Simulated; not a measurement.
# CeO2/CaF2: short-period superlattices, part 3 of 6

Aim: gap, minibands and decay constants of CeO2/CaF2 superlattices of several periods. The crystals are CeO2 fluorite(111) and CaF2 fluorite(111), on a common net of side 3.878 Å (+0.4 % and -0.5 % against typed lattice constants near PBE's). Layer spacings come from each crystal relaxed along the normal on that net, and the joins take bond lengths estimated from both crystals. The stacks are then relaxed. The first steps treat the bulk crystals alone.

PBE DFT, plane waves, PAW files (the session's first sound run).

So far, gap on the k-mesh (eV): step 3 (the bulk crystal and its band edges, strain 0.0045, crystal CeO2 fluorite(111)) 1.89; step 5 (band edges, strain -0.0047, crystal CaF2 fluorite(111)) 7.17.

### 6. Relaxation, stack CeO2 3 / CaF2 9, atomic layers of each crystal 3×9

System of this step: CeO2 (3) / CaF2 (9). The cell holds 12 atoms: 2 O, 1 Ce, 6 F and 3 Ca. Its edges and angles: a = 3.878 Å, b = 3.878 Å, c = 12.930 Å, α = 98.6°, β = 81.4°, γ = 120.0°. Regions: 0: CeO2, 3 atoms (2 O and 1 Ce); 1: CaF2, 9 atoms (6 F and 3 Ca). The structure's axis is c.

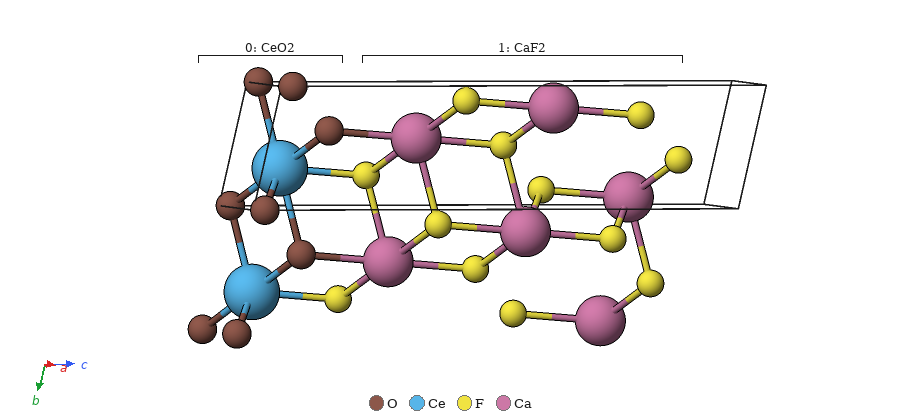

The cell of this step (oxygen brown, cerium blue, fluorine yellow, calcium pink). Bonds to atoms that aren't drawn are left out. 1×2×1 cells are drawn. Some periodic images of atoms are drawn too.

The stack is relaxed at a fixed cell, since the spacings at the joins were only estimated. The total length stays as laid.

Input file input.yaml:

```yaml
crystal:
  lattice:
    - [3.878, 0.0, 0.0]
    - [-1.939, 3.3584465159, 0.0]
    - [1.939, -1.119482172, 12.7346022309]
  atoms:
    - { symbol: O, position: [0.0, 0.0, 0.0] }
    - { symbol: Ce, position: [0.312798799, 0.687201201, 0.061603603] }
    - { symbol: O, position: [0.625597598, 0.374402402, 0.123207206] }
    - { symbol: F, position: [0.2508764357, 0.7491235643, 0.2473706928] }
    - { symbol: Ca, position: [0.5631685938, 0.4368314062, 0.3104942186] }
    - { symbol: F, position: [-0.1245392482, 0.1245392482, 0.3736177445] }
    - { symbol: F, position: [0.500506641, 0.499493359, 0.4984800771] }
    - { symbol: Ca, position: [-0.187201201, 0.187201201, 0.561603603] }
    - { symbol: F, position: [0.1250909571, 0.8749090429, 0.6247271288] }
    - { symbol: F, position: [-0.2498631538, 0.2498631538, 0.7495894615] }
    - { symbol: Ca, position: [0.0624290042, 0.9375709958, 0.8127129873] }
    - { symbol: F, position: [0.3747211623, 0.6252788377, 0.8758365132] }
kpoints:
  mp_grid: { grid: [8, 8, 2] }
scf:
  occupations: { method: fixed }
  max_iter: 120
hamiltonian:
  xc: pbe
output:
  eigenvalues: false
  forces: true
relax:
  f_tol: 0.02
  max_steps: 40
```

Run with:

```
$ dft run input.yaml --threads 4 --pin off --max-ram 10240MiB --backend cpu --events-out ev --progress --plain --runs-dir out
```

Numbers of over 12 decimals in the logs are rounded to 6 here.

What it wrote:

```text
Warning: crystal.symmetry: narrowed to the stabiliser of the k-point mesh — unitary ops 12 → 4; excluded 8 operations that carry a point of the 8×8×2 mesh (shift [0, 0, 0]) off the mesh (the run samples exactly the mesh kpoints.mp_grid names, as under crystal.symmetry.detect: false, and its converged state has the mesh's symmetry, not the crystal's; ε∞, the Born charges and the force constants of a linear response (`dielectric:` by the response, `phonons.method: dfpt`) are averaged over those of the crystal's operations that the state keeps within a tolerance, where `mesh_tensors`, `unaveraged_element` or `gamma_mean_max_change_ev_ang2` stands beside them; [rest of the remark cut]
settings of this run that can trade accuracy for cost: output.eigenvalues: false. Do not mix this run's numbers with those of runs without the same settings; the input reference describes each key
[...]
Crystal: 12 atoms, lattice volume = 165.856 Å³
Basis set: ecut = 420 eV, 3289 PW (Γ), exchange–correlation on 54×54×180 points (8 copies of the dense FFT grid, shifted against one another)
Bands: 60, of which v1, the nominal top of the filled ones, is band 48 counted from 1 (47 counted from 0)
Symmetry: 4 space group operations
k-points: 42 of 128
[...]
SCF iter   1: F=—  HF=-18034.825955 eV  |F-HF|=—  |Δ(HF+E_count)|=         —  Δρ=3.88e-3  dr2=6.53e-2  ethr=1.77e-3  ⟨swp⟩=4.1  Hψ=8140  notcnv=0  defer=231
[...]
SCF iter   7: F=-18034.812600 eV  HF=-18034.812600 eV  |F-HF|=4.68e-7  |Δ(HF+E_count)|=   6.37e-6  Δρ=4.86e-5  dr2=5.24e-6  ethr=1.04e-8  ⟨swp⟩=3.2  Hψ=10492  notcnv=0
SCF 1 converged in 7 iterations: F = -18034.812600 eV  dr2 = 5.24e-6
[...]
relax step   1: F+E_penalty+E_count = -18034.81260027 eV  Δ(F+E_penalty+E_count) = +0.000e0 eV  max|allowed force component| = 5.850e-1 eV/Å  Δτ_max = 0.0000 Å  (7 SCF iters, dr2 threshold 1.00e-5 eV, accepted)
[...]
SCF iter   6: F=-18034.852775 eV  HF=-18034.852780 eV  |F-HF|=4.23e-6  |Δ(HF+E_count)|=   1.55e-5  Δρ=5.20e-5  dr2=9.47e-6  ethr=2.23e-8  ⟨swp⟩=3.3  Hψ=9785  notcnv=0
SCF 2 converged in 6 iterations: F = -18034.852775 eV  dr2 = 9.47e-6
relax step   2: F+E_penalty+E_count = -18034.85277529 eV  Δ(F+E_penalty+E_count) = -4.018e-2 eV  max|allowed force component| = 1.793e-1 eV/Å  Δτ_max = 0.0888 Å  (6 SCF iters, dr2 threshold 2.14e-5 eV, accepted)
SCF iter   1: F=—  HF=-18034.858016 eV  |F-HF|=—  |Δ(HF+E_count)|=         —  Δρ=1.58e-3  dr2=6.42e-3  ethr=2.44e-5  ⟨swp⟩=2.9  Hψ=4994  notcnv=0  defer=238
[...]
SCF iter   7: F=-18034.856097 eV  HF=-18034.856097 eV  |F-HF|=1.63e-7  |Δ(HF+E_count)|=   1.12e-8  Δρ=1.38e-5  dr2=5.03e-7  ethr=2.09e-9  ⟨swp⟩=4.0  Hψ=8450  notcnv=0
SCF 3 converged in 7 iterations: F = -18034.856097 eV  dr2 = 5.03e-7
relax step   3: F+E_penalty+E_count = -18034.85609687 eV  Δ(F+E_penalty+E_count) = -3.322e-3 eV  max|allowed force component| = 8.927e-2 eV/Å  Δτ_max = 0.0175 Å  (7 SCF iters, dr2 threshold 2.01e-6 eV, accepted)
[...]
relax step   4: F+E_penalty+E_count = -18034.85718559 eV  Δ(F+E_penalty+E_count) = -1.089e-3 eV  max|allowed force component| = 1.213e-2 eV/Å  Δτ_max = 0.0100 Å  (6 SCF iters, dr2 threshold 7.49e-7 eV, accepted)
[...]
SCF iter   5: F=-18034.857186 eV  HF=-18034.857186 eV  |F-HF|=1.29e-8  |Δ(HF+E_count)|=   4.13e-9  Δρ=2.60e-6  dr2=1.86e-8  ethr=1.04e-10  ⟨swp⟩=2.8  Hψ=6948  notcnv=0
SCF 5 converged in 5 iterations: F = -18034.857186 eV  dr2 = 1.86e-8
relax step   5: F+E_penalty+E_count = -18034.85718572 eV  Δ(F+E_penalty+E_count) = -1.264e-7 eV  max|allowed force component| = 1.216e-2 eV/Å  Δτ_max = 0.0000 Å  (5 SCF iters, accepted)
SCF converged after 5 iterations
Free energy (F): -18034.857186 eV
[...]
Internal energy: -18034.857186 eV  (E = F + TS)
E sigma→0 (E₀):  -18034.857186 eV
Fermi energy:    6.211682 eV
[...]
--- Forces (eV/Å), atoms counted from 1 ---
  atom   1  O      0.00000111    -0.00000064     0.00512089
  atom   2  Ce     0.00000000     0.00000000     0.00000000
  atom   3  O     -0.00000111     0.00000064    -0.00512089
  atom   4  F     -0.00000003     0.00000002     0.00859168
  atom   5  Ca     0.00000044    -0.00000025    -0.00568944
  atom   6  F     -0.00000041     0.00000024     0.01215812
  atom   7  F     -0.00000025     0.00000015    -0.00880458
  atom   8  Ca     0.00000000     0.00000000     0.00000000
  atom   9  F      0.00000025    -0.00000015     0.00880458
  atom  10  F      0.00000041    -0.00000024    -0.01215812
  atom  11  Ca    -0.00000044     0.00000025     0.00568944
  atom  12  F      0.00000003    -0.00000002    -0.00859168
  max |Σ_I F_I| component: 0.00e0 eV/Å
--- Relaxed structure (5 steps of the walk, 5 accepted, 0 SCFs on fresh bases) ---
  F+E_penalty+E_count = -18034.85718572 eV   max|allowed force component| = 1.216e-2 eV/Å
  atoms:
    - { symbol: O, position: [-0.000176965, 0.000176965, 0.00053211] }
    - { symbol: Ce, position: [0.312799, 0.687201, 0.061604] }
    - { symbol: O, position: [0.625775, 0.374225, 0.122675] }
    - { symbol: F, position: [0.248781, 0.751219, 0.253657] }
    - { symbol: Ca, position: [0.562358, 0.437642, 0.312925] }
    - { symbol: F, position: [-0.124945, 0.124945, 0.374833] }
    - { symbol: F, position: [0.500066, 0.499934, 0.499801] }
    - { symbol: Ca, position: [-0.187201, 0.187201, 0.561604] }
    - { symbol: F, position: [0.125531, 0.874469, 0.623406] }
    - { symbol: F, position: [-0.249458, 0.249458, 0.748375] }
    - { symbol: Ca, position: [0.063240, 0.936760, 0.810283] }
    - { symbol: F, position: [0.376817, 0.623183, 0.869550] }
[...]
```

Elapsed: 13 s, on 4 threads of Intel Xeon Platinum 8488C (Sapphire Rapids), shared host; peak memory 0.81 GiB; 48 s of CPU time.

The steps of the relaxation:

```csv
step,energy less that of the first step (eV),largest force component (eV/Å)
1,0.0000,0.5850
2,-0.0402,0.1793
3,-0.0435,0.0893
4,-0.0446,0.0121
5,-0.0446,0.0122
```

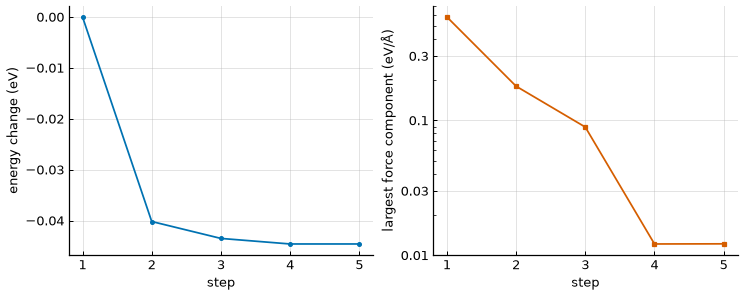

Energy and largest force along the relaxation.

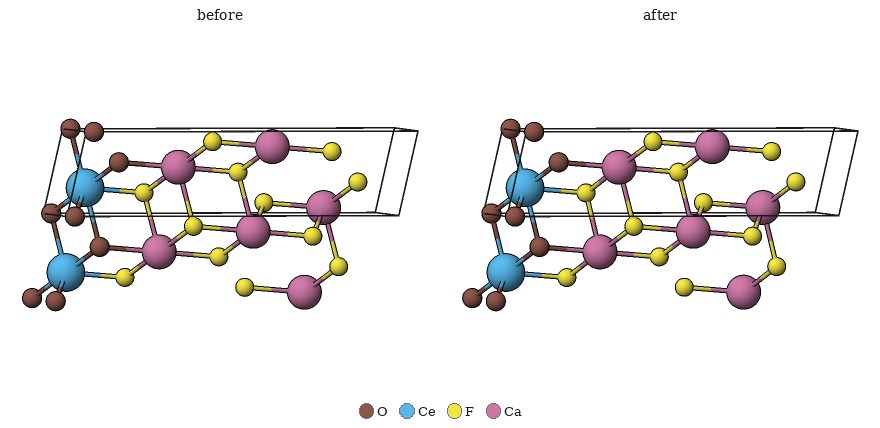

The structure before and after the relaxation, drawn at the same scale. Bonds to atoms that aren't drawn are left out.

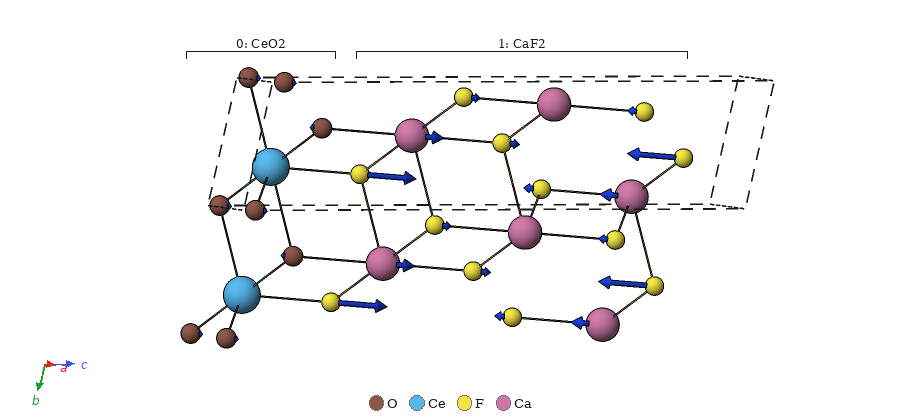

Displacements in the relaxation, exaggerated; the longest in the cell stands for 0.08 Å. Bonds to atoms that aren't drawn are left out. 1×2×1 cells are drawn. Some periodic images of atoms are drawn too.

The atoms that moved most (Å):

```csv
atom,dx,dy,dz,length
F12,0.000,0.000,-0.080,0.080
F4,0.000,0.000,0.080,0.080
Ca5,0.000,0.000,0.031,0.031
Ca11,0.000,0.000,-0.031,0.031
F7,0.000,0.000,0.017,0.017
F9,0.000,0.000,-0.017,0.017
F10,0.000,0.000,-0.015,0.015
F6,0.000,0.000,0.015,0.015
```

Numbers from this step:

* free energy: -18034.8572 eV
* Fermi energy: 6.212 eV

The largest force component on a free atom ends at 0.012 eV/Å.

### 7. Band edges of the superlattice, atomic layers of each crystal 3×9

The band edges of this cell are searched, off the mesh as well. The next step's energy window follows from its gap.

Input file input.yaml:

```yaml
crystal:
  lattice:
    - [3.878, 0.0, 0.0]
    - [-1.939, 3.3584465159, 0.0]
    - [1.939, -1.119482172, 12.7346022309]
  atoms:
    - { symbol: O, position: [-0.0001769647, 0.0001769647, 0.0005321095] }
    - { symbol: Ce, position: [0.312798799, 0.687201201, 0.061603603] }
    - { symbol: O, position: [0.6257745627, 0.3742254373, 0.1226750965] }
    - { symbol: F, position: [0.2487805579, 0.7512194421, 0.2536567359] }
    - { symbol: Ca, position: [0.5623580034, 0.4376419966, 0.3129246092] }
    - { symbol: F, position: [-0.1249447014, 0.1249447014, 0.3748326736] }
    - { symbol: F, position: [0.5000662545, 0.4999337455, 0.4998011566] }
    - { symbol: Ca, position: [-0.187201201, 0.187201201, 0.561603603] }
    - { symbol: F, position: [0.1255313436, 0.8744686564, 0.6234060494] }
    - { symbol: F, position: [-0.2494577006, 0.2494577006, 0.7483745324] }
    - { symbol: Ca, position: [0.0632395946, 0.9367604054, 0.8102825967] }
    - { symbol: F, position: [0.3768170401, 0.6231829599, 0.8695504701] }
kpoints:
  mp_grid: { grid: [8, 8, 2] }
  band_path: { path: [VBM, CBM], npoints: 24 }
scf:
  occupations: { method: fixed }
  max_iter: 120
hamiltonian:
  xc: pbe
output:
  eigenvalues: true
  write_potential: true
  write_density: true
  volumetric_format: npy
  elf: true
```

What it wrote:

```text
Warning: the atoms were moved onto the symmetric positions of the space group found under crystal.symmetry.tolerance 1.0e-5 (fractional; no operation is sought that the atoms, as they stand in a round, miss by more than twice it, and no atom is moved by as much as it), and the run uses the moved positions. Before a round's move an operation carried an atom to 6.17e-6 Å from where it should land, the largest such dist [...]
[...]
Crystal: 12 atoms, lattice volume = 165.856 Å³
Basis set: ecut = 420 eV, 3289 PW (Γ)
Bands: 60, of which v1, the nominal top of the filled ones, is band 48 counted from 1 (47 counted from 0)
Symmetry: 4 space group operations
k-points: 42 of 128
[...]
SCF iter   1: F=—  HF=-18034.872207 eV  |F-HF|=—  |Δ(HF+E_count)|=         —  Δρ=3.93e-3  dr2=6.71e-2  ethr=1.77e-3  ⟨swp⟩=4.1  Hψ=8169  notcnv=0  defer=232
[...]
SCF iter  10: F=-18034.857683 eV  HF=-18034.857683 eV  |F-HF|=1.94e-8  |Δ(HF+E_count)|=   7.88e-8  Δρ=2.46e-6  dr2=1.22e-8  ethr=1.04e-10  ⟨swp⟩=16.7  Hψ=12512  notcnv=0
SCF 1 converged in 10 iterations: F = -18034.857683 eV  dr2 = 1.22e-8
[...]
SCF converged after 10 iterations
Free energy (F): -18034.857683 eV
[...]
Internal energy: -18034.857683 eV  (E = F + TS)
E sigma→0 (E₀):  -18034.857683 eV
Fermi energy:    6.211288 eV
[...]
--- Band table (eV; the first three rows and the last of 42) ---
  k-point 0: bands = [... 44 lower, 5.0288, 5.4586, 6.0832, 6.0832, 8.3405, 8.3405, 8.3824, 8.5923, ... 8 higher]
  k-point 1: bands = [... 44 lower, 5.0555, 5.4414, 6.0832, 6.0832, 8.3405, 8.3405, 8.3810, 8.5923, ... 8 higher]
  k-point 2: bands = [... 44 lower, 4.9261, 5.5107, 6.0748, 6.1014, 8.3385, 8.3630, 8.3923, 8.5876, ... 8 higher]
  k-point 41: bands = [... 44 lower, 5.3471, 5.7633, 5.9653, 6.0178, 8.2969, 8.3231, 8.3700, 8.4093, ... 8 higher]
```

Run time: 25 s. Hardware: 4 threads; peak memory 0.88 GiB; 96 s of CPU time.

Numbers from this step:

```
free energy         : -18034.8577 eV
Fermi energy        : 6.211 eV
gap on the k-mesh   : 2.086 eV
gap on path         : 2.074 eV, by band count; negative where bands overlap
edge places on path : 0, 1.435 1/A along the path
```

The electronic bands at the labelled points (eV, zero at the Fermi level (highest filled level under fixed occupations); v1 is the highest filled band, c1 the lowest empty one):

```csv
point,v4,v3,v2,v1,c1,c2,c3,c4
VBM,-1.19,-0.52,-0.32,0.01,2.12,2.16,2.22,2.29
CBM,-0.86,-0.45,-0.25,-0.19,2.09,2.11,2.16,2.20
```

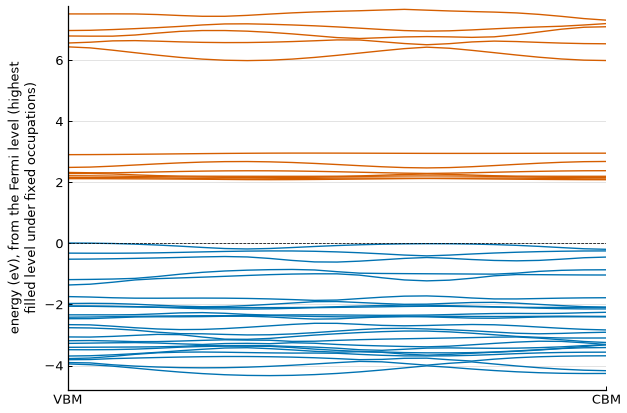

Electronic bands along the path; lines of filled and empty bands in two colours.

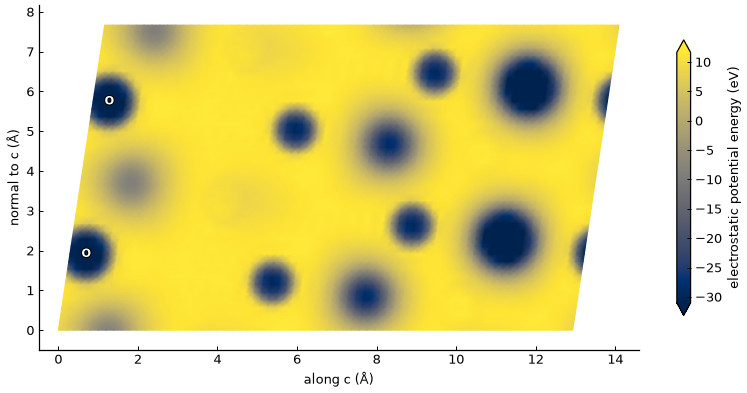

Electrostatic potential energy in the ca plane at fractional y = 0.000, with atoms of O within 0.2 Å of it. With pseudopotentials it is smooth inside the atoms' cores, unlike the true potential. The map starts off the cell's origin, so that atoms lie inside it.

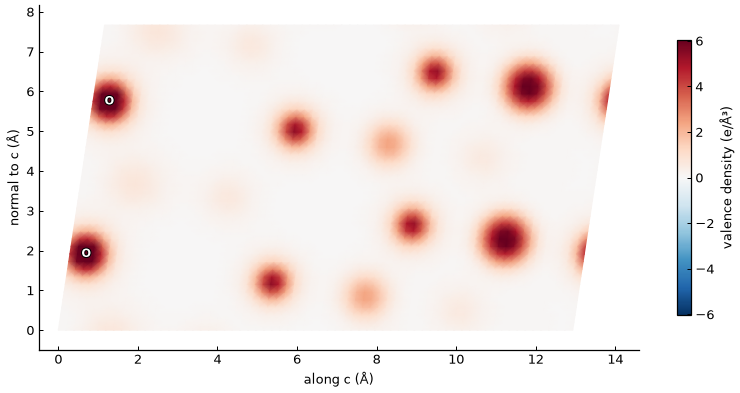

Valence density in the ca plane at fractional y = 0.000, with atoms of O within 0.2 Å of it. It is the smooth field of the valence electrons, not physical close to the nuclei. The map starts off the cell's origin, so that atoms lie inside it.

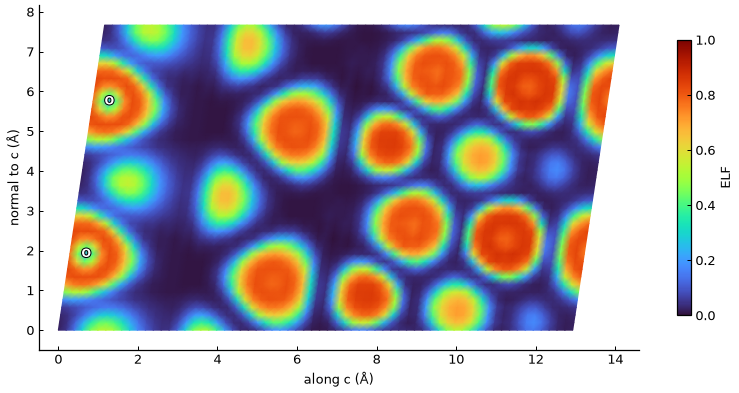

ELF in the ca plane at fractional y = 0.000, with atoms of O within 0.2 Å of it. It is the smooth field of the valence electrons, not physical close to the nuclei. The map starts off the cell's origin, so that atoms lie inside it.

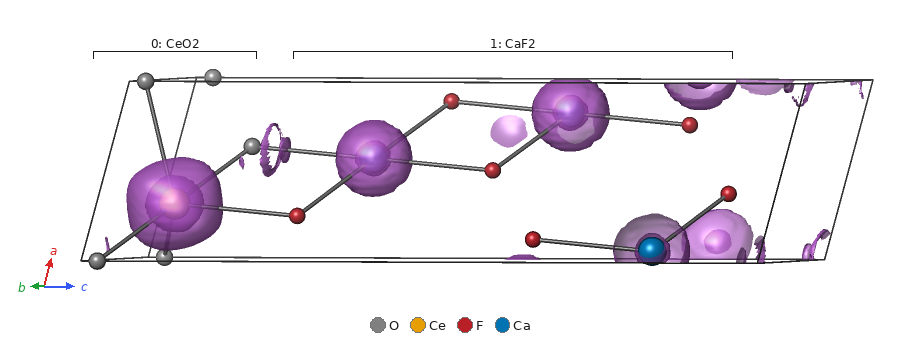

Surface of ELF = 0.83. Bonds to atoms that aren't drawn are left out.

The searched edges give 2.07 eV, against 2.09 eV on the mesh.

[end of part 3 of 6]

[Logs are printed without paths, hosts, clocks, repeated set-up lines and the standing remarks that a program may print on its own settings, such as how far it seeks lower states.]

[Hosts, paths, dates, database ids (printed as entryN), source tags and the programs' standing remarks are cut or masked in the printed files.]
